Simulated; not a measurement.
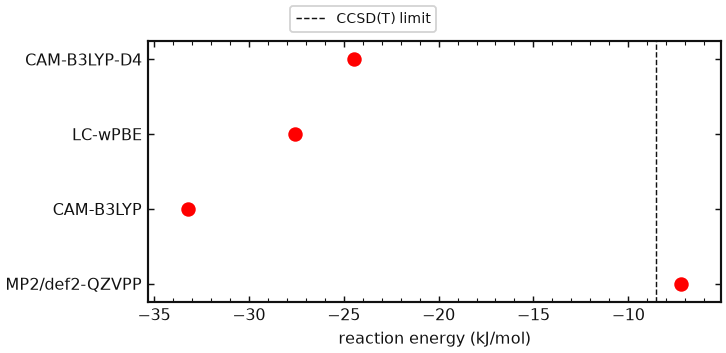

Electronic reaction energy of GeSi₂NH₆F ([F][Ge][N]([SiH3])[SiH3]) [singlet] + H₂O (O) → GeHOF ([OH][Ge][F]) [singlet] + Si₂NH₇ ([SiH3]N[SiH3]) (SMILES in brackets) at several levels (functionals in def2-TZVPP unless a basis is named), isolated molecules at PBE0-D4 triple-zeta geometries, minima by their frequencies, no zero-point or thermal terms. The line is frozen-core CCSD(T) at the basis limit (MP2 extrapolated from triple and quadruple zeta, plus CCSD(T) less MP2 in a smaller set). No dispersion term is added to LC-wPBE and CAM-B3LYP. The distance of MP2/def2-QZVPP to the limit includes basis error.

### Which level comes closest to the line (CCSD(T) limit), and which misses most?

Closest MP2/def2-QZVPP (−7.2 kJ/mol), against −8.5 kJ/mol; farthest CAM-B3LYP (−33.2 kJ/mol).

### Give the values.

| level | kJ/mol | less CCSD(T) limit |
| --- | --- | --- |
| CAM-B3LYP-D4 | −24.5 | −15.9 |
| LC-wPBE | −27.6 | −19.0 |
| CAM-B3LYP | −33.2 | −24.7 |
| MP2/def2-QZVPP | −7.2 | 1.3 |
| CCSD(T) limit | −8.5 | 0.0 |

Caveats: no scalar relativity up to krypton; outer-core shells are correlated without core-valence functions, which makes the correlated values less sure; one conformer of each flexible molecule.
